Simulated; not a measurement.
## LiSi16: molecular dynamics (part 1 of 2)

- system: LiSi16 (defect cell, 17 atoms in the cell)
- method: DFT r2SCAN, scalar-relativistic, plane waves, PAW, PAW set soft_1, spin-polarised

It belongs to a series of runs on one base structure; here: dynamics from the start. Figures and captions count atoms from 1; the log counts them from 0 in places.

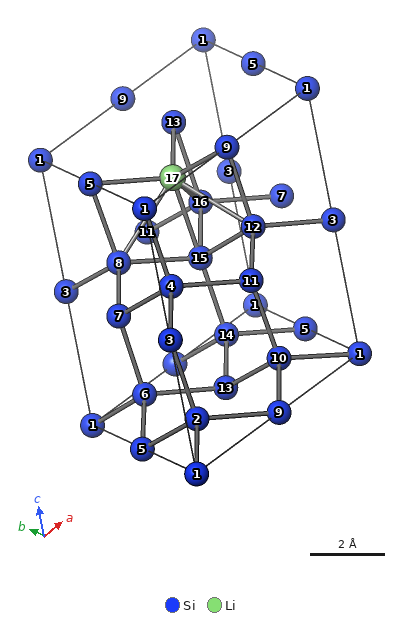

Figure 1. The input geometry (ball-and-stick view of the cell of the calculation, seen slightly off an axis; atoms are numbered from 1 in the order of the input). An atom can appear more than once, as a periodic image. Near neighbours in the periodic cell (some may lie outside the picture): Si has 4 Si at 2.30 to 2.35 Å; Si has 1 Li at 2.40 to 2.75 Å and 4 Si at 2.30 to 2.38 Å; Li has 10 Si at 2.40 to 2.75 Å.

The input:
```yaml
accuracy: low
crystal:
  lattice:
    - [0.0, 5.43, 5.43]
    - [5.43, 0.0, 5.43]
    - [5.43, 5.43, 0.0]
  atoms:
    - { symbol: Si, position: [0.00103021, 0.00109433, -0.00328669] }
    - { symbol: Si, position: [0.12299334, 0.12316616, 0.12694185] }
    - { symbol: Si, position: [0.00101054, 0.00107444, 0.5012113] }
    - { symbol: Si, position: [0.12498557, 0.12499539, 0.62501426] }
    - { symbol: Si, position: [-0.00913245, 0.50298773, 0.00310691] }
    - { symbol: Si, position: [0.12295455, 0.62680622, 0.12689409] }
    - { symbol: Si, position: [0.00099124, 0.49669406, 0.50119206] }
    - { symbol: Si, position: [0.12290089, 0.62674925, 0.62355628] }
    - { symbol: Si, position: [0.50282031, -0.00872052, 0.00298707] }
    - { symbol: Si, position: [0.62672179, 0.12310314, 0.1268538] }
    - { symbol: Si, position: [0.4966838, 0.00103701, 0.50117445] }
    - { symbol: Si, position: [0.6266642, 0.12304994, 0.6235337] }
    - { symbol: Si, position: [0.50266534, 0.50270769, 0.00284562] }
    - { symbol: Si, position: [0.62437935, 0.62473884, 0.12570141] }
    - { symbol: Si, position: [0.50249219, 0.50253839, 0.49236767] }
    - { symbol: Si, position: [0.62661384, 0.62665728, 0.62349752] }
    - { symbol: Li, position: [0.3733257, 0.37435624, 0.87679457] }
magnetization:
  spin_polarized: true
basis:
  ecutwfc: 500.0
kpoints:
  mp_grid: { grid: [2, 2, 2] }
hamiltonian:
  xc: r2scan
  pseudopotentials: { kind: paw, paw: { folder: soft_1 } }
scf:
  occupations: { method: fermi_dirac, width: 0.05 }
  lower_state_search: "off"
md:
  timestep: 1.5
  n_steps: 110
  ensemble: nvt_langevin
  temperature: 600.0
  initial_velocities: maxwell_boltzmann
  seed: 272062
  friction: 0.01
```

Machine: 2 threads of Arm Neoverse V2, 24 GiB of memory available, shared host.

Command:
```bash
dft run input.yaml --threads 2 --pin off --max-ram 5120MiB --backend cpu --events-out ev --progress --plain --runs-dir out
```

Log:
```
Warning: md: disabling space-group detection — thermal motion breaks the input geometry's symmetry, so no spatial operation reduces the k-mesh or symmetrises the density; time reversal is kept, so that k and −k are solved as one point where they differ and the mesh holds both, and exact exchange and, on two spinor components, a DFT+U term hold to it where the run has them: on two components no moment then forms, and a state that bears one, which a typed moment (crystal.atoms[].spin; refused beside efield: under a hybrid functional) reaches, can lie lower, under hf by electronvolts; crystal.symmetry.detect: false (a key that needs symmetry detection or time reversal refuses this as the deck is read) with time_reversal: false beside it drops time reversal too
settings of this run that can trade accuracy for cost: accuracy: low. Do not mix this run's numbers with those of runs without the same settings; the input reference describes each key
Engine: dft, aarch64-unknown-linux-gnu
Pseudopotentials: kind: paw
Pseudopotential: Si, paw, valence charge 4, recommended cutoff 500 eV (meta_gga), [file]
Pseudopotential: Li, paw, valence charge 3, recommended cutoff 500 eV (meta_gga), [file]
Functional definition: r2SCAN
  parameter k0 = 0.174
  parameter k1 = 0.065
  parameter a1 = 4.9479
  exchange = r2scan_x(k0 = k0, k1 = k1, a1 = a1)
  correlation = r2scan_c
Crystal: 17 atoms, lattice volume = 320.206 Å³
Basis set: ecut = 500 eV, 8099 PW (Γ), exchange–correlation on 180×180×180 points (27 copies of the dense FFT grid, shifted against one another)
Bands: 51, of which v1, the nominal top of the filled ones, is band 34 counted from 1 (33 counted from 0)
Symmetry: 1 space group operations
k-points: 8
Non-local potential: Si, projectors of the file, l = 0: 2, l = 1: 2, l = 2: 1
Non-local potential: Li, projectors of the file, l = 0: 3, l = 1: 2, l = 2: 1
PAW form: soft (Blöchl's): semilocal exchange-correlation on the pseudo side does not see the compensation charge
PAW frozen core: Si, regenerated for the run's functional (the file was generated under x = pbe(κ = 0.804, μ = 0.2195149727645171), c = pbe(β = 0.06672455060314922))
PAW one-centre angular grid: Si, 302 points (default); XC on 160 Gauss nodes
PAW one-centre angular grid: Li, 302 points (default); XC on 295 of its mesh's 2161 points in the sphere
Initial density: superposition of atomic densities (chi_scale 0.1, normalization cell, long waves kept (reshape's long-wave potential 0.03 eV rms))
Initial wavefunctions: pseudopotential atomic-orbital guess
Functional: x = r2scan, c = r2scan; τ floored in thin density (d = 2e-4 eV/Å³)
SCF iter   1: F=-10426.704587 eV  HF=-10428.656326 eV  |F-HF|=1.95e0  |Δ(HF+E_count)|=         —  Δρ=2.37e-2 (↑2.37e-2 ↓2.37e-2)  dr2=8.18e0  dr2_τ=3.09e-2  dr2_m=0.00e0  M=0.000 μB ∫|m|=0.000 μB  β_m=0.30  ethr=3.10e-3  ⟨swp⟩=10.6  Hψ=2535  notcnv=0  defer=3
preconditioner: auto → Resta (q_TF=auto, 2.102 Å⁻¹)  ε∞=4.7  [insulator: Δε(μ)=0.113 eV  Ē_g=8.678 eV  σ=0.050 eV  W_gap=0.51  n_scr=58 (ndim 8)  ℏωp=16.7 eV  f_vac=0.000  D(μ)=4.12/eV (n_scr^D=14)  ε∞_Penn≈4.7]
spin=Collinear: Resta preconditioning applied to the charge; magnetization (m = ρ↑ − ρ↓) channel mixes plain (no charge-response kernel on spin).
SCF iter   2: F=-10427.713728 eV  HF=-10428.331330 eV  |F-HF|=6.18e-1  |Δ(HF+E_count)|=   3.25e-1  Δρ=1.79e-2 (↑1.79e-2 ↓1.79e-2)  dr2=4.33e0  dr2_τ=2.15e-3  dr2_m=0.00e0  M=0.000 μB ∫|m|=0.000 μB  β_m=0.65  ethr=3.10e-3  ⟨swp⟩=2.9  Hψ=586  notcnv=0  defer=54
preconditioner: auto → Kerker (q_TF=auto, 2.102 Å⁻¹)  [metal: Δε(μ)=0.115 eV  Ē_g=8.648 eV  σ=0.050 eV  W_gap=0.43  n_scr=58 (ndim 8)  ℏωp=16.7 eV  f_vac=0.000  D(μ)=5.00/eV (n_scr^D=26)]
spin=Collinear: Kerker preconditioning applied to the charge; magnetization (m = ρ↑ − ρ↓) channel mixes plain (no charge-response kernel on spin).
SCF iter   3: F=-10422.409273 eV  HF=-10421.908536 eV  |F-HF|=5.01e-1  |Δ(HF+E_count)|=    6.42e0  Δρ=1.20e-2 (↑1.10e-2 ↓1.20e-2)  dr2=4.58e-1  dr2_τ=8.16e-3  dr2_m=3.57e-1  M=6.452 μB ∫|m|=6.452 μB  ethr=3.10e-3  ⟨swp⟩=3.2  Hψ=811  notcnv=0  defer=54
Mixer restart at iter 3: flushing history
SCF iter   4: F=-10428.210199 eV  HF=-10427.694740 eV  |F-HF|=5.15e-1  |Δ(HF+E_count)|=         —  Δρ=1.07e-2 (↑9.24e-3 ↓1.07e-2)  dr2=2.26e-1  dr2_τ=6.02e-3  dr2_m=2.72e-1  M=0.946 μB ∫|m|=0.949 μB  β_m=0.65  ethr=6.84e-4  ⟨swp⟩=3.1  Hψ=1332  notcnv=0  defer=138
SCF iter   5: F=-10428.360986 eV  HF=-10428.229888 eV  |F-HF|=1.31e-1  |Δ(HF+E_count)|=   5.35e-1  Δρ=4.82e-3 (↑4.04e-3 ↓4.82e-3)  dr2=5.76e-2  dr2_τ=1.22e-4  dr2_m=5.21e-2  M=0.460 μB ∫|m|=0.532 μB  β_m=0.82  ethr=3.38e-4  ⟨swp⟩=3.1  Hψ=1460  notcnv=0  defer=112
SCF iter   6: F=-10428.405774 eV  HF=-10428.403262 eV  |F-HF|=2.51e-3  |Δ(HF+E_count)|=   1.73e-1  Δρ=6.92e-4 (↑6.92e-4 ↓4.99e-4)  dr2=2.81e-3  dr2_τ=8.13e-6  dr2_m=7.23e-4  M=0.061 μB ∫|m|=0.161 μB  β_m=0.91  ethr=8.60e-5  ⟨swp⟩=2.9  Hψ=1417  notcnv=0  defer=112
Mixer restart at iter 6: flushing history
SCF iter   7: F=-10428.407870 eV  HF=-10428.407863 eV  |F-HF|=7.44e-6  |Δ(HF+E_count)|=         —  Δρ=6.86e-5 (↑6.86e-5 ↓6.86e-5)  dr2=1.22e-4  dr2_τ=4.66e-7  dr2_m=0.00e0  M=0.000 μB ∫|m|=0.000 μB  β_m=0.91  ethr=4.19e-6  ⟨swp⟩=6.0  Hψ=1205  notcnv=0  defer=56
SCF iter   8: F=-10428.407891 eV  HF=-10428.407895 eV  |F-HF|=3.23e-6  |Δ(HF+E_count)|=   3.21e-5  Δρ=3.39e-5 (↑3.39e-5 ↓3.39e-5)  dr2=3.49e-5  dr2_τ=3.71e-8  dr2_m=0.00e0  M=0.000 μB ∫|m|=0.000 μB  β_m=0.96  ethr=1.82e-7  ⟨swp⟩=2.4  Hψ=782  notcnv=0  defer=56
SCF iter   9: F=-10428.407999 eV  HF=-10428.407999 eV  |F-HF|=5.80e-7  |Δ(HF+E_count)|=   1.05e-4  Δρ=4.46e-6 (↑4.46e-6 ↓4.46e-6)  dr2=1.12e-6  dr2_τ=1.56e-9  dr2_m=0.00e0  M=0.000 μB ∫|m|=0.000 μB  β_m=0.98  ethr=5.21e-8  ⟨swp⟩=2.5  Hψ=616  notcnv=0  defer=56
SCF iter  10: F=-10428.407999 eV  HF=-10428.407999 eV  |F-HF|=8.27e-8  |Δ(HF+E_count)|=   9.25e-8  Δρ=1.81e-6 (↑1.81e-6 ↓1.81e-6)  dr2=1.69e-7  dr2_τ=1.37e-10  dr2_m=0.00e0  M=0.000 μB ∫|m|=0.000 μB  β_m=0.99  ethr=1.67e-9  ⟨swp⟩=2.1  Hψ=627  notcnv=0  defer=56
SCF iter  11: F=-10428.407999 eV  HF=-10428.407999 eV  |F-HF|=8.64e-10  |Δ(HF+E_count)|=   1.75e-8  Δρ=3.89e-7 (↑3.89e-7 ↓3.89e-7)  dr2=3.87e-9  dr2_τ=5.86e-12  dr2_m=0.00e0  M=0.000 μB ∫|m|=0.000 μB  ethr=1.49e-10  ⟨swp⟩=4.0  Hψ=1151  notcnv=0
SCF 1 converged in 11 iterations: F = -10428.407999 eV  dr2 = 3.87e-9
  greatest PAW one-centre occupation: 0.999 electrons in one spin orbital (limit 2), on the Li atom at site 16 (counted from 0), in its partial waves of l = 0
md step     0: t =     0.00 fs  T =   564.7 K  F+E_penalty+E_count = -10428.40799923 eV  E_kin = 1.240896 eV  (11 SCF iters)
Initial density: handed on by an earlier stage of this run
Initial wavefunctions: those handed on with the density
iter 1 solved again at ethr=3.60e-6 eV; its pass at ethr=3.10e-3 eV (dr2=2.41e-3 eV) is discarded
SCF iter   1: F=-10428.394100 eV  HF=-10428.394539 eV  |F-HF|=4.39e-4  |Δ(HF+E_count)|=         —  Δρ=4.49e-4 (↑4.49e-4 ↓4.49e-4)  dr2=3.19e-3  dr2_τ=6.14e-5  dr2_m=0.00e0  M=0.000 μB ∫|m|=0.000 μB  β_m=0.30  ethr=3.60e-6  ⟨swp⟩=5.1  Hψ=1981  notcnv=0  defer=4
preconditioner: auto → Resta (q_TF=auto, 2.102 Å⁻¹)  ε∞=4.8  [insulator: Δε(μ)=0.168 eV  Ē_g=8.548 eV  σ=0.050 eV  W_gap=0.59  n_scr=58 (ndim 8)  ℏωp=16.7 eV  f_vac=0.000  D(μ)=4.15/eV (n_scr^D=14)  ε∞_Penn≈4.8]
spin=Collinear: Resta preconditioning applied to the charge; magnetization (m = ρ↑ − ρ↓) channel mixes plain (no charge-response kernel on spin).
SCF iter   2: F=-10428.394864 eV  HF=-10428.395350 eV  |F-HF|=4.86e-4  |Δ(HF+E_count)|=   8.11e-4  Δρ=3.34e-4 (↑3.34e-4 ↓3.34e-4)  dr2=1.48e-3  dr2_τ=6.53e-7  dr2_m=0.00e0  M=0.000 μB ∫|m|=0.000 μB  β_m=0.65  ethr=3.60e-6  ⟨swp⟩=2.4  Hψ=689  notcnv=0
SCF iter   3: F=-10428.395268 eV  HF=-10428.395261 eV  |F-HF|=6.23e-6  |Δ(HF+E_count)|=   8.91e-5  Δρ=4.62e-5 (↑4.62e-5 ↓4.62e-5)  dr2=2.27e-5  dr2_τ=1.12e-7  dr2_m=0.00e0  M=0.000 μB ∫|m|=0.000 μB  β_m=0.73  ethr=2.22e-6  ⟨swp⟩=2.8  Hψ=697  notcnv=0
SCF iter   4: F=-10428.395371 eV  HF=-10428.395370 eV  |F-HF|=5.66e-7  |Δ(HF+E_count)|=   1.09e-4  Δρ=1.11e-5 (↑1.11e-5 ↓1.11e-5)  dr2=1.63e-6  dr2_τ=2.31e-9  dr2_m=0.00e0  M=0.000 μB ∫|m|=0.000 μB  β_m=0.87  ethr=3.39e-8  ⟨swp⟩=2.4  Hψ=665  notcnv=0
SCF iter   5: F=-10428.395371 eV  HF=-10428.395371 eV  |F-HF|=2.87e-8  |Δ(HF+E_count)|=   7.35e-7  Δρ=1.89e-6 (↑1.89e-6 ↓1.89e-6)  dr2=5.34e-8  dr2_τ=1.34e-10  dr2_m=0.00e0  M=0.000 μB ∫|m|=0.000 μB  ethr=1.49e-10  ⟨swp⟩=3.2  Hψ=1545  notcnv=0
SCF 2 converged in 5 iterations: F = -10428.395371 eV  dr2 = 5.34e-8
md step     1: t =     1.50 fs  T =   562.0 K  F+E_penalty+E_count = -10428.39537080 eV  E_kin = 1.234993 eV  (5 SCF iters)
[... from here on the SCF iterations and repeated set-up lines of each step are left out, up to the last step ...]
md step     2: t =     3.00 fs  T =   550.9 K  F+E_penalty+E_count = -10428.35815166 eV  E_kin = 1.210635 eV  (5 SCF iters)
md step     3: t =     4.50 fs  T =   512.8 K  F+E_penalty+E_count = -10428.29861024 eV  E_kin = 1.126739 eV  (6 SCF iters)
md step     4: t =     6.00 fs  T =   461.0 K  F+E_penalty+E_count = -10428.22163964 eV  E_kin = 1.013087 eV  (6 SCF iters)
md step     5: t =     7.50 fs  T =   403.6 K  F+E_penalty+E_count = -10428.13347749 eV  E_kin = 0.886936 eV  (6 SCF iters)
md step     6: t =     9.00 fs  T =   377.1 K  F+E_penalty+E_count = -10428.03780201 eV  E_kin = 0.828663 eV  (6 SCF iters)
md step     7: t =    10.50 fs  T =   334.3 K  F+E_penalty+E_count = -10427.93738222 eV  E_kin = 0.734547 eV  (6 SCF iters)
md step     8: t =    12.00 fs  T =   264.3 K  F+E_penalty+E_count = -10427.84159465 eV  E_kin = 0.580708 eV  (6 SCF iters)
md step     9: t =    13.50 fs  T =   236.6 K  F+E_penalty+E_count = -10427.75799966 eV  E_kin = 0.519867 eV  (6 SCF iters)
md step    10: t =    15.00 fs  T =   211.8 K  F+E_penalty+E_count = -10427.68635546 eV  E_kin = 0.465500 eV  (6 SCF iters)
md step    11: t =    16.50 fs  T =   210.0 K  F+E_penalty+E_count = -10427.62717926 eV  E_kin = 0.461466 eV  (6 SCF iters)
md step    12: t =    18.00 fs  T =   208.8 K  F+E_penalty+E_count = -10427.58859454 eV  E_kin = 0.458908 eV  (6 SCF iters)
md step    13: t =    19.50 fs  T =   214.8 K  F+E_penalty+E_count = -10427.56739602 eV  E_kin = 0.472043 eV  (6 SCF iters)
md step    14: t =    21.00 fs  T =   248.2 K  F+E_penalty+E_count = -10427.55890267 eV  E_kin = 0.545328 eV  (6 SCF iters)
md step    15: t =    22.50 fs  T =   262.5 K  F+E_penalty+E_count = -10427.56571030 eV  E_kin = 0.576731 eV  (6 SCF iters)
md step    16: t =    24.00 fs  T =   291.9 K  F+E_penalty+E_count = -10427.58792227 eV  E_kin = 0.641451 eV  (6 SCF iters)
md step    17: t =    25.50 fs  T =   311.0 K  F+E_penalty+E_count = -10427.62416654 eV  E_kin = 0.683504 eV  (6 SCF iters)
md step    18: t =    27.00 fs  T =   328.9 K  F+E_penalty+E_count = -10427.67115046 eV  E_kin = 0.722669 eV  (6 SCF iters)
md step    19: t =    28.50 fs  T =   371.5 K  F+E_penalty+E_count = -10427.72357889 eV  E_kin = 0.816343 eV  (6 SCF iters)
md step    20: t =    30.00 fs  T =   396.3 K  F+E_penalty+E_count = -10427.77505775 eV  E_kin = 0.870853 eV  (6 SCF iters)
md step    21: t =    31.50 fs  T =   422.4 K  F+E_penalty+E_count = -10427.81958711 eV  E_kin = 0.928272 eV  (6 SCF iters)
md step    22: t =    33.00 fs  T =   472.5 K  F+E_penalty+E_count = -10427.85161946 eV  E_kin = 1.038244 eV  (6 SCF iters)
md step    23: t =    34.50 fs  T =   496.8 K  F+E_penalty+E_count = -10427.86801050 eV  E_kin = 1.091735 eV  (6 SCF iters)
md step    24: t =    36.00 fs  T =   478.3 K  F+E_penalty+E_count = -10427.86895594 eV  E_kin = 1.051064 eV  (6 SCF iters)
md step    25: t =    37.50 fs  T =   461.4 K  F+E_penalty+E_count = -10427.85630576 eV  E_kin = 1.013963 eV  (6 SCF iters)
md step    26: t =    39.00 fs  T =   441.7 K  F+E_penalty+E_count = -10427.82666816 eV  E_kin = 0.970613 eV  (6 SCF iters)
md step    27: t =    40.50 fs  T =   402.7 K  F+E_penalty+E_count = -10427.78086512 eV  E_kin = 0.884891 eV  (6 SCF iters)
md step    28: t =    42.00 fs  T =   376.4 K  F+E_penalty+E_count = -10427.72409666 eV  E_kin = 0.827078 eV  (6 SCF iters)
md step    29: t =    43.50 fs  T =   358.9 K  F+E_penalty+E_count = -10427.66213277 eV  E_kin = 0.788629 eV  (6 SCF iters)
md step    30: t =    45.00 fs  T =   356.0 K  F+E_penalty+E_count = -10427.59972556 eV  E_kin = 0.782266 eV  (6 SCF iters)
md step    31: t =    46.50 fs  T =   350.5 K  F+E_penalty+E_count = -10427.53581284 eV  E_kin = 0.770155 eV  (6 SCF iters)
md step    32: t =    48.00 fs  T =   326.2 K  F+E_penalty+E_count = -10427.47177783 eV  E_kin = 0.716765 eV  (6 SCF iters)
md step    33: t =    49.50 fs  T =   305.4 K  F+E_penalty+E_count = -10427.41669407 eV  E_kin = 0.671051 eV  (6 SCF iters)
md step    34: t =    51.00 fs  T =   318.8 K  F+E_penalty+E_count = -10427.37302748 eV  E_kin = 0.700597 eV  (6 SCF iters)
md step    35: t =    52.50 fs  T =   338.2 K  F+E_penalty+E_count = -10427.34329138 eV  E_kin = 0.743230 eV  (6 SCF iters)
md step    36: t =    54.00 fs  T =   363.8 K  F+E_penalty+E_count = -10427.32586081 eV  E_kin = 0.799496 eV  (6 SCF iters)
md step    37: t =    55.50 fs  T =   410.0 K  F+E_penalty+E_count = -10427.31678528 eV  E_kin = 0.901029 eV  (6 SCF iters)
md step    38: t =    57.00 fs  T =   411.6 K  F+E_penalty+E_count = -10427.32152949 eV  E_kin = 0.904547 eV  (6 SCF iters)
md step    39: t =    58.50 fs  T =   436.4 K  F+E_penalty+E_count = -10427.33314922 eV  E_kin = 0.958976 eV  (6 SCF iters)
md step    40: t =    60.00 fs  T =   496.8 K  F+E_penalty+E_count = -10427.34248760 eV  E_kin = 1.091637 eV  (6 SCF iters)
md step    41: t =    61.50 fs  T =   476.8 K  F+E_penalty+E_count = -10427.35035082 eV  E_kin = 1.047769 eV  (6 SCF iters)
md step    42: t =    63.00 fs  T =   501.1 K  F+E_penalty+E_count = -10427.36069582 eV  E_kin = 1.101137 eV  (6 SCF iters)
md step    43: t =    64.50 fs  T =   510.8 K  F+E_penalty+E_count = -10427.36817828 eV  E_kin = 1.122536 eV  (6 SCF iters)
md step    44: t =    66.00 fs  T =   547.9 K  F+E_penalty+E_count = -10427.36590351 eV  E_kin = 1.203973 eV  (5 SCF iters)
md step    45: t =    67.50 fs  T =   537.0 K  F+E_penalty+E_count = -10427.35124039 eV  E_kin = 1.180055 eV  (5 SCF iters)
md step    46: t =    69.00 fs  T =   531.7 K  F+E_penalty+E_count = -10427.32343640 eV  E_kin = 1.168422 eV  (5 SCF iters)
md step    47: t =    70.50 fs  T =   504.8 K  F+E_penalty+E_count = -10427.28867103 eV  E_kin = 1.109321 eV  (5 SCF iters)
md step    48: t =    72.00 fs  T =   479.9 K  F+E_penalty+E_count = -10427.24873596 eV  E_kin = 1.054447 eV  (5 SCF iters)
md step    49: t =    73.50 fs  T =   428.2 K  F+E_penalty+E_count = -10427.20150497 eV  E_kin = 0.940992 eV  (5 SCF iters)
md step    50: t =    75.00 fs  T =   420.3 K  F+E_penalty+E_count = -10427.15385568 eV  E_kin = 0.923625 eV  (5 SCF iters)
md step    51: t =    76.50 fs  T =   454.1 K  F+E_penalty+E_count = -10427.10438562 eV  E_kin = 0.997906 eV  (5 SCF iters)
md step    52: t =    78.00 fs  T =   414.9 K  F+E_penalty+E_count = -10427.05722472 eV  E_kin = 0.911651 eV  (5 SCF iters)
md step    53: t =    79.50 fs  T =   400.8 K  F+E_penalty+E_count = -10427.02161362 eV  E_kin = 0.880714 eV  (5 SCF iters)
md step    54: t =    81.00 fs  T =   423.2 K  F+E_penalty+E_count = -10426.99490916 eV  E_kin = 0.930035 eV  (5 SCF iters)
md step    55: t =    82.50 fs  T =   431.1 K  F+E_penalty+E_count = -10426.98404669 eV  E_kin = 0.947227 eV  (5 SCF iters)
md step    56: t =    84.00 fs  T =   481.9 K  F+E_penalty+E_count = -10426.99019021 eV  E_kin = 1.058938 eV  (5 SCF iters)
md step    57: t =    85.50 fs  T =   519.4 K  F+E_penalty+E_count = -10426.99875173 eV  E_kin = 1.141275 eV  (5 SCF iters)
md step    58: t =    87.00 fs  T =   539.6 K  F+E_penalty+E_count = -10427.00272129 eV  E_kin = 1.185727 eV  (5 SCF iters)
```

Timing: the r2SCAN dynamics run behind this (17 atoms in its input) took 19 min on 2 threads of Arm Neoverse V2. The machine was shared, and the program was a development build.
